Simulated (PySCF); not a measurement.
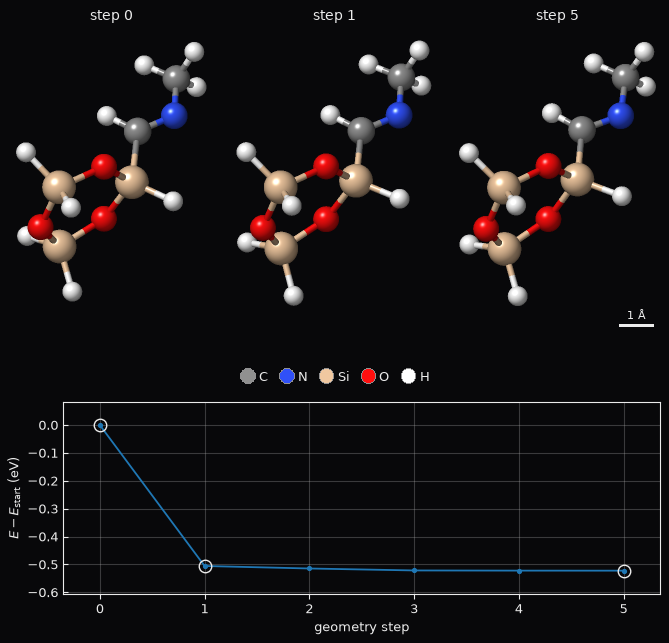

Frames of a relaxation of C2H9NO3Si3, marked on the history of the run. The picture is a ball-and-stick view, seen from a free direction.

The start comes from GFN2-xTB. Its atoms were then displaced at random by about 0.01 Å.

Level of theory: PBE0-D3(BJ)/def2-SVP geometry optimisation, gas phase in PySCF. 

> Describe the path.

After 5 geometry steps the energy has fallen by 0.522 eV. The atom that moves furthest after the best rigid fit is an H atom (0.28 Å). Largest moves by element: H 0.28 Å, Si 0.12 Å, C 0.11 Å, O 0.08 Å, N 0.02 Å. Near-neighbour distances that change, for instance: O–Si 1.605 → 1.667 Å, H–Si 1.430 → 1.486 Å, C–Si 1.927 → 1.873 Å, H–Si 1.450 → 1.486 Å. Bond angles that change, for instance: H–Si–H 120.2° → 111.3°, C–Si–H 115.3° → 110.8°, N–C–Si 122.2° → 117.8°. The run took 3 min on 1 thread of Arm Neoverse N1, on a shared host. From step 0 to 1: an H atom moves most (0.22 Å), energy −0.505 eV. From step 1 to 5: an H atom moves most (0.11 Å), energy −0.017 eV.
